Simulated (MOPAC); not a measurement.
**A workflow on C2H7GaO (GaH2(OEt))**

We compute a geometry optimisation (PM6), then a geometry optimisation, then a geometry optimisation, then a geometry optimisation, then a geometry optimisation of C2H7GaO (GaH2(OEt)). The setting varied is the gnorm. 

Program for the calculation: MOPAC 23.2.5.

2 further runs of the same task are left out: 2 set aside as unsound or not needed.

### Step 1. The structure to begin with

C2H7GaO has 11 atoms, charge 0, and is taken as a singlet. As SMILES, `[H][Ga]([H])[O]CC`. Geometry: a GFN2-xTB relaxation, a rough one for these elements and not checked as a minimum. This is one conformer, not always the lowest. The run starts from this shape.

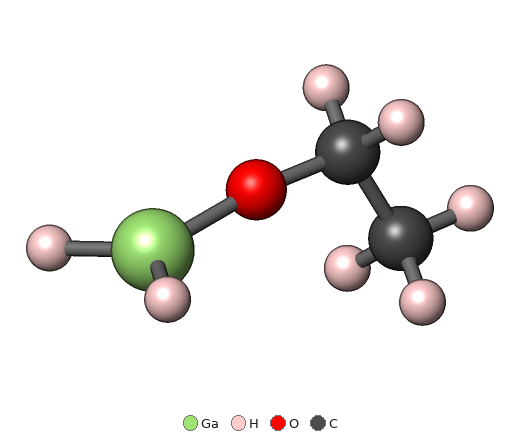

Viewed from a chosen angle; gallium green, hydrogen pink, oxygen red, carbon dark grey.

### Step 2. A geometry optimisation at PM6 (run 3)

Input file run.mop:

```
PM6 GNORM=2 DISP LBFGS CYCLES=400 THREADS=1 AUX(PRECISION=6)
PM6 optimise

Ga 1.092320 1 1.791800 1 -0.988340 1
H 2.573050 1 1.566800 1 -1.364060 1
H 0.195030 1 2.934120 1 -1.517940 1
O 0.427930 1 0.715960 1 0.134990 1
C -0.210740 1 -0.259930 1 0.934330 1
C -0.793290 1 -1.372500 1 0.074330 1
H 0.523800 1 -0.674760 1 1.633050 1
H -1.008120 1 0.221380 1 1.511440 1
H -1.273240 1 -2.119020 1 0.702090 1
H -1.526500 1 -0.959110 1 -0.616710 1
H -0.000250 1 -1.844740 1 -0.503190 1
```

On the command line:

```console
$ mopac run.mop
```

run.out, cut to the lines that bear on the results:

```text
MOPAC v23.2.5
PM6 CALCULATION RESULTS
[...]
 *  GNORM      - EXIT WHEN GRADIENT NORM DROPS BELOW 2.000
[...]
           Empirical Formula: C2 H7 O Ga  =    11 atoms
      MOLECULAR POINT GROUP   :   Cs
[...]
 CYCLE:     1 TIME:   0.000 TIME LEFT:  2.00D  GRAD.:   121.137 HEAT: -35.38107
[...]
 CYCLE:    47 TIME:   0.008 TIME LEFT:  2.00D  GRAD.:     1.614 HEAT: -52.50275
[...]
     HERBERTS TEST WAS SATISFIED IN BFGS
     SCF FIELD WAS ACHIEVED
[...]
                              SUM =        -52.50275 KCAL/MOL = FINAL HEAT OF FORMATION
          TOTAL ENERGY            =       -691.77765 EV
          ELECTRONIC ENERGY       =      -2179.52610 EV
          CORE-CORE REPULSION     =       1487.74845 EV
          COSMO AREA              =        118.92 SQUARE ANGSTROMS
          COSMO VOLUME            =        105.39 CUBIC ANGSTROMS
          GRADIENT NORM           =          1.61373          =       0.48656 PER ATOM
          IONIZATION POTENTIAL    =         10.711487 EV
          HOMO LUMO ENERGIES (EV) =        -10.711 -0.230
          NO. OF FILLED LEVELS    =         12
          MOLECULAR WEIGHT        =        116.8117         POINT GROUP:  C1
[...]
                             CARTESIAN COORDINATES
   1   Ga        1.058625394     1.640041669    -0.934886931
   2    H        2.476318616     1.827069336    -1.322846860
   3    H       -0.271764133     2.218442685    -1.239408916
   4    O        1.063471023     0.310106224     0.296891516
   5    C       -0.116489142    -0.204344820     0.904951457
   6    C       -0.798541493    -1.217977597    -0.006158754
   7    H        0.287133543    -0.694685760     1.818196654
   8    H       -0.804551737     0.601709960     1.216090009
   9    H       -1.375916032    -1.945919738     0.576302080
  10    H       -1.477510520    -0.751440594    -0.725529802
  11    H       -0.053876889    -1.783001363    -0.583610452
           Empirical Formula: C2 H7 O Ga  =    11 atoms
[...]
              NET ATOMIC CHARGES AND DIPOLE CONTRIBUTIONS
  ATOM NO.   TYPE          CHARGE      No. of ELECS.   s-Pop       p-Pop
    1         Ga          -0.044898        3.0449     1.29729     1.74761
    2          H           0.152584        0.8474     0.84742
    3          H           0.130610        0.8694     0.86939
    4          O          -0.497020        6.4970     1.80687     4.69015
    5          C           0.071041        3.9290     1.08784     2.84112
    6          C          -0.528097        4.5281     1.09207     3.43602
    7          H           0.127163        0.8728     0.87284
    8          H           0.101309        0.8987     0.89869
    9          H           0.157758        0.8422     0.84224
   10          H           0.155960        0.8440     0.84404
   11          H           0.173590        0.8264     0.82641
 DIPOLE           X         Y         Z       TOTAL
 POINT-CHG.    -1.547     1.001    -0.821     2.017
 HYBRID        -0.054    -0.528     0.287     0.603
 SUM           -1.602     0.473    -0.534     1.753
[...]
 * JOB ENDED NORMALLY *
[...]
```

Run time: 0.22 s. Hardware: 1 thread of Arm Neoverse N1, shared host.

The path in brief:

```tsv
step	energy from the first frame kept (eV)	largest force (eV/Å)
0	0.0000	3.4794
2	-0.1838	0.6393
4	-0.0316	3.1578
6	-0.2380	0.4342
8	-0.2789	0.9692
10	-0.3024	0.3671
12	-0.3070	0.1390
14	-0.3213	0.3708
16	-0.3437	1.0571
18	-0.3780	1.7919
20	-0.4230	1.5080
22	-0.5821	1.5940
24	-0.5713	1.5301
26	-0.6604	0.7323
28	-0.6915	0.4347
30	-0.7041	0.1497
32	-0.6923	1.3356
34	-0.7228	0.0922
36	-0.7265	0.0905
38	-0.7321	0.1069
40	-0.7377	0.1096
42	-0.7403	0.0686
44	-0.7416	0.0423
46	-0.7425	0.0362
```

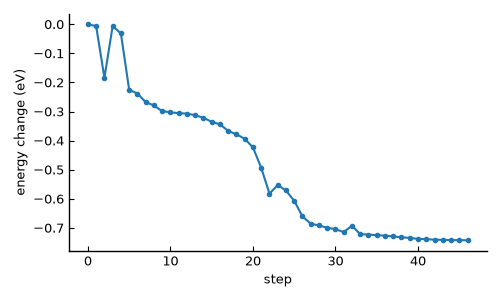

Energy along the run.

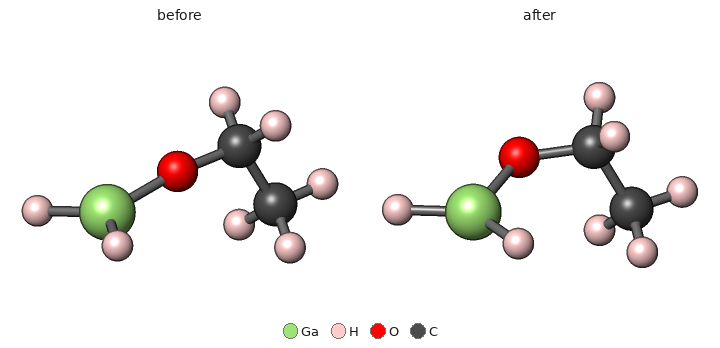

Before and after, at one scale.

After the run. Bond lengths: Ga1–O4 1.813 Å, O4–C5 1.424 Å, C5–C6 1.524 Å, Ga1–H2 1.482 Å, Ga1–H3 1.482 Å, C5–H7 1.112 Å, C5–H8 1.105 Å, C6–H9 1.097 Å, C6–H10 1.094 Å, C6–H11 1.099 Å. Some angles: Ga1–O4–C5 123.6°, O4–C5–C6 110.9°, H2–Ga1–O4 105.5°, H3–Ga1–O4 115.4°, O4–C5–H7 102.1°, O4–C5–H8 111.9°, C6–C5–H7 111.1°, C6–C5–H8 112.0°, C5–C6–H9 111.1°, C5–C6–H10 112.8°.

### Step 3. A geometry optimisation at PM6 (run 4)

Input file calc.mop:

```
GNORM=1 DISP LBFGS CYCLES=400 PM6 AUX(PRECISION=6) THREADS=1
GaH2(OEt), PM6

Ga     1.092320 +1     1.791800 +1    -0.988340 +1
H      2.573050 +1     1.566800 +1    -1.364060 +1
H      0.195030 +1     2.934120 +1    -1.517940 +1
O      0.427930 +1     0.715960 +1     0.134990 +1
C     -0.210740 +1    -0.259930 +1     0.934330 +1
C     -0.793290 +1    -1.372500 +1     0.074330 +1
H      0.523800 +1    -0.674760 +1     1.633050 +1
H     -1.008120 +1     0.221380 +1     1.511440 +1
H     -1.273240 +1    -2.119020 +1     0.702090 +1
H     -1.526500 +1    -0.959110 +1    -0.616710 +1
H     -0.000250 +1    -1.844740 +1    -0.503190 +1
```

On the command line:

```console
$ mopac calc.mop
```

calc.out:

```text
MOPAC v23.2.5
PM6 CALCULATION RESULTS

 *  PM6        - The PM6 Hamiltonian to be used
 *  LBFGS      - USE THE LBFGS GEOMETRY OPTIMIZER
 *  THREADS=1  - MULTI-THREADING NOT USED
 *  CYCLES=    - DO A MAXIMUM OF 400 STEPS
 *  GNORM      - EXIT WHEN GRADIENT NORM DROPS BELOW 1.000
 *  AUX        - OUTPUT AUXILIARY INFORMATION
 *  DISP       - PRINT DISPERSION AND HYDROGEN BOND ENERGIES
GNORM=1 DISP LBFGS CYCLES=400 PM6 AUX(PRECISION=6) THREADS=1
 GaH2(OEt), PM6

   ATOM   CHEMICAL          X               Y               Z
  NUMBER   SYMBOL      (ANGSTROMS)     (ANGSTROMS)     (ANGSTROMS)

     1      Ga          1.09232000  *   1.79180000  *  -0.98834000  *
     2       H          2.57305000  *   1.56680000  *  -1.36406000  *
     3       H          0.19503000  *   2.93412000  *  -1.51794000  *
     4       O          0.42793000  *   0.71596000  *   0.13499000  *
     5       C         -0.21074000  *  -0.25993000  *   0.93433000  *
     6       C         -0.79329000  *  -1.37250000  *   0.07433000  *
     7       H          0.52380000  *  -0.67476000  *   1.63305000  *
     8       H         -1.00812000  *   0.22138000  *   1.51144000  *
     9       H         -1.27324000  *  -2.11902000  *   0.70209000  *
    10       H         -1.52650000  *  -0.95911000  *  -0.61671000  *
    11       H         -0.00025000  *  -1.84474000  *  -0.50319000  *

          CARTESIAN COORDINATES

    NO.       ATOM           X           Y           Z

     1        Ga          1.0923      1.7918     -0.9883
     2         H          2.5730      1.5668     -1.3641
     3         H          0.1950      2.9341     -1.5179
     4         O          0.4279      0.7160      0.1350
     5         C         -0.2107     -0.2599      0.9343
     6         C         -0.7933     -1.3725      0.0743
     7         H          0.5238     -0.6748      1.6331
     8         H         -1.0081      0.2214      1.5114
     9         H         -1.2732     -2.1190      0.7021
    10         H         -1.5265     -0.9591     -0.6167
    11         H         -0.0003     -1.8447     -0.5032

           Empirical Formula: C2 H7 O Ga  =    11 atoms

      MOLECULAR POINT GROUP   :   Cs

      RHF CALCULATION, NO. OF DOUBLY OCCUPIED LEVELS = 12

          Geometry optimization using L-BFGS
 CYCLE:     1 TIME:   0.008 TIME LEFT:  2.00D  GRAD.:   121.137 HEAT: -35.38107
 CYCLE:     2 TIME:   0.000 TIME LEFT:  2.00D  GRAD.:   118.637 HEAT: -35.52629
 CYCLE:     3 TIME:   0.008 TIME LEFT:  2.00D  GRAD.:    27.841 HEAT: -39.61923
 CYCLE:     4 TIME:   0.000 TIME LEFT:  2.00D  GRAD.:   118.591 HEAT: -35.52634
 CYCLE:     5 TIME:   0.008 TIME LEFT:  2.00D  GRAD.:   111.037 HEAT: -36.10929
 CYCLE:     6 TIME:   0.000 TIME LEFT:  2.00D  GRAD.:    22.945 HEAT: -40.57154
 CYCLE:     7 TIME:   0.000 TIME LEFT:  2.00D  GRAD.:    17.797 HEAT: -40.86915
 CYCLE:     8 TIME:   0.008 TIME LEFT:  2.00D  GRAD.:    28.247 HEAT: -41.54985
 CYCLE:     9 TIME:   0.000 TIME LEFT:  2.00D  GRAD.:    28.251 HEAT: -41.81234
 CYCLE:    10 TIME:   0.008 TIME LEFT:  2.00D  GRAD.:    17.732 HEAT: -42.26603
 CYCLE:    11 TIME:   0.000 TIME LEFT:  2.00D  GRAD.:    12.361 HEAT: -42.35453
 CYCLE:    12 TIME:   0.000 TIME LEFT:  2.00D  GRAD.:     5.952 HEAT: -42.42763
 CYCLE:    13 TIME:   0.008 TIME LEFT:  2.00D  GRAD.:     5.134 HEAT: -42.46024
 CYCLE:    14 TIME:   0.000 TIME LEFT:  2.00D  GRAD.:     8.767 HEAT: -42.58658
 CYCLE:    15 TIME:   0.008 TIME LEFT:  2.00D  GRAD.:    15.862 HEAT: -42.79038
 CYCLE:    16 TIME:   0.000 TIME LEFT:  2.00D  GRAD.:    26.187 HEAT: -43.11239
 CYCLE:    17 TIME:   0.008 TIME LEFT:  2.00D  GRAD.:    37.871 HEAT: -43.30718
 CYCLE:    18 TIME:   0.000 TIME LEFT:  2.00D  GRAD.:    48.664 HEAT: -43.83586
 CYCLE:    19 TIME:   0.000 TIME LEFT:  2.00D  GRAD.:    60.143 HEAT: -44.09762
 CYCLE:    20 TIME:   0.008 TIME LEFT:  2.00D  GRAD.:    85.812 HEAT: -44.46025
 CYCLE:    21 TIME:   0.000 TIME LEFT:  2.00D  GRAD.:    66.736 HEAT: -45.13514
 CYCLE:    22 TIME:   0.008 TIME LEFT:  2.00D  GRAD.:    62.033 HEAT: -46.75287
 CYCLE:    23 TIME:   0.000 TIME LEFT:  2.00D  GRAD.:    60.258 HEAT: -48.80551
 CYCLE:    24 TIME:   0.008 TIME LEFT:  2.00D  GRAD.:    38.326 HEAT: -48.12821
 CYCLE:    25 TIME:   0.000 TIME LEFT:  2.00D  GRAD.:    60.714 HEAT: -48.55530
 CYCLE:    26 TIME:   0.008 TIME LEFT:  2.00D  GRAD.:    70.462 HEAT: -49.37317
 CYCLE:    27 TIME:   0.000 TIME LEFT:  2.00D  GRAD.:    25.543 HEAT: -50.61116
 CYCLE:    28 TIME:   0.008 TIME LEFT:  2.00D  GRAD.:    19.314 HEAT: -51.19015
 CYCLE:    29 TIME:   0.000 TIME LEFT:  2.00D  GRAD.:    18.922 HEAT: -51.32664
 CYCLE:    30 TIME:   0.008 TIME LEFT:  2.00D  GRAD.:     7.514 HEAT: -51.51080
 CYCLE:    31 TIME:   0.000 TIME LEFT:  2.00D  GRAD.:     6.929 HEAT: -51.61914
 CYCLE:    32 TIME:   0.000 TIME LEFT:  2.00D  GRAD.:     8.207 HEAT: -51.85993
 CYCLE:    33 TIME:   0.008 TIME LEFT:  2.00D  GRAD.:    45.959 HEAT: -51.34496
 CYCLE:    34 TIME:   0.000 TIME LEFT:  2.00D  GRAD.:     6.833 HEAT: -52.01932
 CYCLE:    35 TIME:   0.008 TIME LEFT:  2.00D  GRAD.:     4.241 HEAT: -52.04881
 CYCLE:    36 TIME:   0.000 TIME LEFT:  2.00D  GRAD.:     4.557 HEAT: -52.09670
 CYCLE:    37 TIME:   0.000 TIME LEFT:  2.00D  GRAD.:     4.904 HEAT: -52.13383
 CYCLE:    38 TIME:   0.008 TIME LEFT:  2.00D  GRAD.:     8.783 HEAT: -52.20073
 CYCLE:    39 TIME:   0.000 TIME LEFT:  2.00D  GRAD.:     6.973 HEAT: -52.26447
 CYCLE:    40 TIME:   0.000 TIME LEFT:  2.00D  GRAD.:     4.882 HEAT: -52.31546
 CYCLE:    41 TIME:   0.008 TIME LEFT:  2.00D  GRAD.:     4.788 HEAT: -52.39382
 CYCLE:    42 TIME:   0.000 TIME LEFT:  2.00D  GRAD.:     9.397 HEAT: -52.41450
 CYCLE:    43 TIME:   0.008 TIME LEFT:  2.00D  GRAD.:     3.505 HEAT: -52.45388
 CYCLE:    44 TIME:   0.000 TIME LEFT:  2.00D  GRAD.:     2.256 HEAT: -52.47024
 CYCLE:    45 TIME:   0.000 TIME LEFT:  2.00D  GRAD.:     2.292 HEAT: -52.48223
 CYCLE:    46 TIME:   0.008 TIME LEFT:  2.00D  GRAD.:     4.708 HEAT: -52.49173
 CYCLE:    47 TIME:   0.000 TIME LEFT:  2.00D  GRAD.:     1.614 HEAT: -52.50275
 CYCLE:    48 TIME:   0.008 TIME LEFT:  2.00D  GRAD.:     1.279 HEAT: -52.50655
 CYCLE:    49 TIME:   0.000 TIME LEFT:  2.00D  GRAD.:     1.529 HEAT: -52.51196
 CYCLE:    50 TIME:   0.000 TIME LEFT:  2.00D  GRAD.:     4.631 HEAT: -52.51112
 CYCLE:    51 TIME:   0.008 TIME LEFT:  2.00D  GRAD.:     1.506 HEAT: -52.51801
 CYCLE:    52 TIME:   0.008 TIME LEFT:  2.00D  GRAD.:     1.098 HEAT: -52.52052
 CYCLE:    53 TIME:   0.000 TIME LEFT:  2.00D  GRAD.:     1.710 HEAT: -52.52551
 CYCLE:    54 TIME:   0.000 TIME LEFT:  2.00D  GRAD.:     2.228 HEAT: -52.53307
 CYCLE:    55 TIME:   0.008 TIME LEFT:  2.00D  GRAD.:     3.304 HEAT: -52.54209
 CYCLE:    56 TIME:   0.000 TIME LEFT:  2.00D  GRAD.:     2.853 HEAT: -52.55319
 CYCLE:    57 TIME:   0.008 TIME LEFT:  2.00D  GRAD.:     2.924 HEAT: -52.56394
 CYCLE:    58 TIME:   0.000 TIME LEFT:  2.00D  GRAD.:     2.468 HEAT: -52.57392
 CYCLE:    59 TIME:   0.008 TIME LEFT:  2.00D  GRAD.:     2.754 HEAT: -52.58066
 CYCLE:    60 TIME:   0.000 TIME LEFT:  2.00D  GRAD.:     3.847 HEAT: -52.58300
 CYCLE:    61 TIME:   0.000 TIME LEFT:  2.00D  GRAD.:    22.499 HEAT: -52.40222
 CYCLE:    62 TIME:   0.008 TIME LEFT:  2.00D  GRAD.:    15.847 HEAT: -52.48311
 CYCLE:    63 TIME:   0.008 TIME LEFT:  2.00D  GRAD.:    12.689 HEAT: -52.52700
 CYCLE:    64 TIME:   0.000 TIME LEFT:  2.00D  GRAD.:    12.437 HEAT: -52.55436
 CYCLE:    65 TIME:   0.008 TIME LEFT:  2.00D  GRAD.:    25.683 HEAT: -52.30392
 CYCLE:    66 TIME:   0.000 TIME LEFT:  2.00D  GRAD.:    14.124 HEAT: -52.54574
 CYCLE:    67 TIME:   0.008 TIME LEFT:  2.00D  GRAD.:    18.393 HEAT: -52.45036
 CYCLE:    68 TIME:   0.000 TIME LEFT:  2.00D  GRAD.:     7.247 HEAT: -52.59853
 CYCLE:    69 TIME:   0.008 TIME LEFT:  2.00D  GRAD.:    46.030 HEAT: -50.81993
 CYCLE:    70 TIME:   0.000 TIME LEFT:  2.00D  GRAD.:    33.034 HEAT: -51.83466
 CYCLE:    71 TIME:   0.008 TIME LEFT:  2.00D  GRAD.:    89.317 HEAT: -49.48175
 CYCLE:    72 TIME:   0.000 TIME LEFT:  2.00D  GRAD.:   136.818 HEAT: -45.35562
 CYCLE:    73 TIME:   0.008 TIME LEFT:  2.00D  GRAD.:   135.998 HEAT: -46.07356
 CYCLE:    74 TIME:   0.000 TIME LEFT:  2.00D  GRAD.:    32.351 HEAT: -51.97218
 CYCLE:    75 TIME:   0.008 TIME LEFT:  2.00D  GRAD.:    86.707 HEAT: -48.66815
 CYCLE:    76 TIME:   0.000 TIME LEFT:  2.00D  GRAD.:     7.604 HEAT: -52.53788
 CYCLE:    77 TIME:   0.008 TIME LEFT:  2.00D  GRAD.:    13.322 HEAT: -52.51392
 CYCLE:    78 TIME:   0.000 TIME LEFT:  2.00D  GRAD.:     6.381 HEAT: -52.59497
 CYCLE:    79 TIME:   0.008 TIME LEFT:  2.00D  GRAD.:     2.483 HEAT: -52.63262
 CYCLE:    80 TIME:   0.000 TIME LEFT:  2.00D  GRAD.:     2.428 HEAT: -52.63535
 CYCLE:    81 TIME:   0.000 TIME LEFT:  2.00D  GRAD.:     0.838 HEAT: -52.63773

 -------------------------------------------------------------------------------
 GNORM=1 DISP LBFGS CYCLES=400 PM6 AUX(PRECISION=6) THREADS=1
 GaH2(OEt), PM6

     HERBERTS TEST WAS SATISFIED IN BFGS
     SCF FIELD WAS ACHIEVED

                              PM6 CALCULATION

          FINAL HEAT OF FORMATION =        -52.63773 KCAL/MOL =    -220.23628 KJ/MOL

          TOTAL ENERGY            =     -15952.90660 KCAL/MOL = ELECTRONIC ENERGY + CORE-CORE REPULSION
          ENERGY OF ATOMS         =      15900.26887 KCAL/MOL
                              SUM =        -52.63773 KCAL/MOL
          DISPERSION ENERGY       =          0.00000 KCAL/MOL
                              SUM =        -52.63773 KCAL/MOL = FINAL HEAT OF FORMATION

          TOTAL ENERGY            =       -691.78350 EV
          ELECTRONIC ENERGY       =      -2180.23858 EV
          CORE-CORE REPULSION     =       1488.45507 EV
          COSMO AREA              =        118.23 SQUARE ANGSTROMS
          COSMO VOLUME            =        104.80 CUBIC ANGSTROMS

          GRADIENT NORM           =          0.83759          =       0.25254 PER ATOM
          IONIZATION POTENTIAL    =         10.648206 EV
          HOMO LUMO ENERGIES (EV) =        -10.648 -0.222
          NO. OF FILLED LEVELS    =         12
          MOLECULAR WEIGHT        =        116.8117         POINT GROUP:  C1

          MOLECULAR DIMENSIONS (Angstroms)

            Atom       Atom       Distance
            H     9    H     2     5.71267
            H     7    H     3     3.57574
            H    11    H     8     3.05833

          SCF CALCULATIONS        =         82

          WALL-CLOCK TIME         =      0.297 SECONDS
          COMPUTATION TIME        =      0.185 SECONDS

   ATOM   CHEMICAL          X               Y               Z
  NUMBER   SYMBOL      (ANGSTROMS)     (ANGSTROMS)     (ANGSTROMS)

     1      Ga          1.02653813  *   1.61813153  *  -0.95177583  *
     2       H          2.44314046  *   1.89419465  *  -1.28762432  *
     3       H         -0.32323049  *   2.08571521  *  -1.34962844  *
     4       O          1.07423420  *   0.35044111  *   0.34318628  *
     5       C         -0.08519628  *  -0.22530997  *   0.93462735  *
     6       C         -0.79500740  *  -1.17911967  *  -0.01743743  *
     7       H          0.35049018  *  -0.77707759  *   1.79827398  *
     8       H         -0.76418229  *   0.55549264  *   1.32315620  *
     9       H         -1.48873274  *  -1.83276612  *   0.52474667  *
    10       H         -1.37870317  *  -0.66231139  *  -0.78530698  *
    11       H         -0.07245197  *  -1.82739040  *  -0.53222749  *

                             CARTESIAN COORDINATES

   1   Ga        1.026538126     1.618131526    -0.951775832
   2    H        2.443140455     1.894194649    -1.287624317
   3    H       -0.323230493     2.085715208    -1.349628436
   4    O        1.074234201     0.350441107     0.343186278
   5    C       -0.085196283    -0.225309969     0.934627352
   6    C       -0.795007399    -1.179119665    -0.017437426
   7    H        0.350490180    -0.777077589     1.798273982
   8    H       -0.764182286     0.555492642     1.323156199
   9    H       -1.488732736    -1.832766118     0.524746675
  10    H       -1.378703166    -0.662311392    -0.785306985
  11    H       -0.072451969    -1.827390397    -0.532227490

           Empirical Formula: C2 H7 O Ga  =    11 atoms

      MOLECULAR POINT GROUP   :   C1

                  EIGENVALUES
 -28.95035 -26.05309 -21.98474 -18.90721 -15.94719 -15.88545 -14.59392 -13.30313
 -13.12352 -12.41038 -10.77558 -10.64821  -0.22199   1.46986   3.29506   3.95820
   4.16278   5.09693   5.36836   5.65659   5.84960   5.95559   6.71466

              NET ATOMIC CHARGES AND DIPOLE CONTRIBUTIONS

  ATOM NO.   TYPE          CHARGE      No. of ELECS.   s-Pop       p-Pop
    1         Ga          -0.044202        3.0442     1.29653     1.74767
    2          H           0.152227        0.8478     0.84777
    3          H           0.130234        0.8698     0.86977
    4          O          -0.497075        6.4971     1.80661     4.69047
    5          C           0.071604        3.9284     1.08788     2.84051
    6          C          -0.529845        4.5298     1.09204     3.43780
    7          H           0.128149        0.8719     0.87185
    8          H           0.102368        0.8976     0.89763
    9          H           0.157861        0.8421     0.84214
   10          H           0.157465        0.8425     0.84254
   11          H           0.171215        0.8288     0.82879
 DIPOLE           X         Y         Z       TOTAL
 POINT-CHG.    -1.596     0.834    -0.913     2.019
 HYBRID        -0.056    -0.509     0.300     0.594
 SUM           -1.652     0.325    -0.613     1.792

          ATOMIC ORBITAL ELECTRON POPULATIONS

     Atom    s        px        py        pz
    1 Ga   1.29653   0.98759   0.38235   0.37773
    2  H   0.84777
    3  H   0.86977
    4  O   1.80661   1.47340   1.61472   1.60235
    5  C   1.08788   0.88251   0.99396   0.96404
    6  C   1.09204   1.15575   1.14019   1.14186
    7  H   0.87185
    8  H   0.89763
    9  H   0.84214
   10  H   0.84254
   11  H   0.82879

 *                    *
 * JOB ENDED NORMALLY *
 *                    *

 TOTAL JOB TIME:             0.30 SECONDS

 == MOPAC DONE ==
```

Wall time 0.32 s (1 thread of Arm Neoverse N1, shared host).

Steps, from the record of the run:

```tsv
step	energy from the first frame kept (eV)	largest force (eV/Å)
0	0.0000	3.4794
4	-0.0316	3.1578
8	-0.2789	0.9692
12	-0.3070	0.1390
16	-0.3437	1.0571
20	-0.4230	1.5080
24	-0.5713	1.5301
28	-0.6915	0.4347
32	-0.6923	1.3356
36	-0.7265	0.0905
40	-0.7377	0.1096
44	-0.7416	0.0423
48	-0.7429	0.0382
52	-0.7435	0.0375
56	-0.7451	0.0582
60	-0.7381	0.6804
64	-0.7338	0.7135
68	-0.6695	0.9153
72	-0.4637	3.3824
76	-0.7430	0.2606
80	-0.7483	0.0179
```

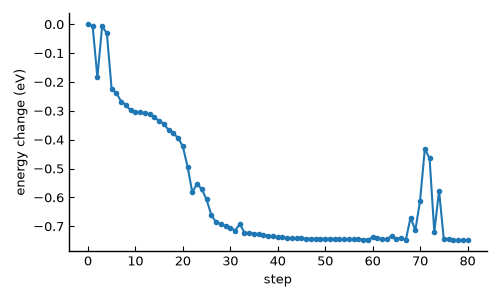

Energy along the run.

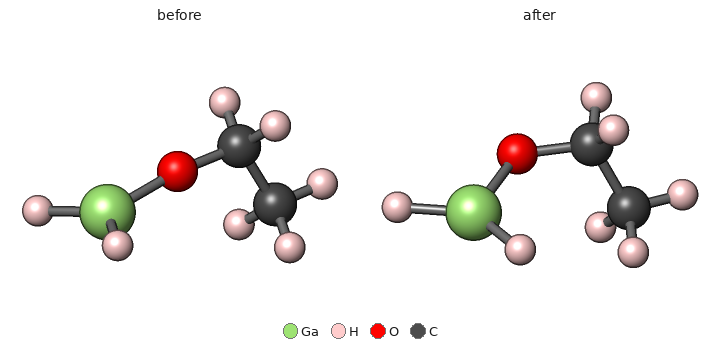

Before and after, at one scale.

After the run. Bond lengths: Ga1–O4 1.813 Å, O4–C5 1.423 Å, C5–C6 1.523 Å, Ga1–H2 1.482 Å, Ga1–H3 1.483 Å, C5–H7 1.114 Å, C5–H8 1.105 Å, C6–H9 1.097 Å, C6–H10 1.094 Å, C6–H11 1.099 Å. Some angles: Ga1–O4–C5 123.9°, O4–C5–C6 111.9°, H2–Ga1–O4 105.5°, H3–Ga1–O4 115.9°, O4–C5–H7 101.8°, O4–C5–H8 111.1°, C6–C5–H7 110.9°, C6–C5–H8 112.1°, C5–C6–H9 111.0°, C5–C6–H10 113.0°.

Runs 5 to 6 aren't shown in full; the table further down has their settings and results.

(Continued in part 2 of 2.)
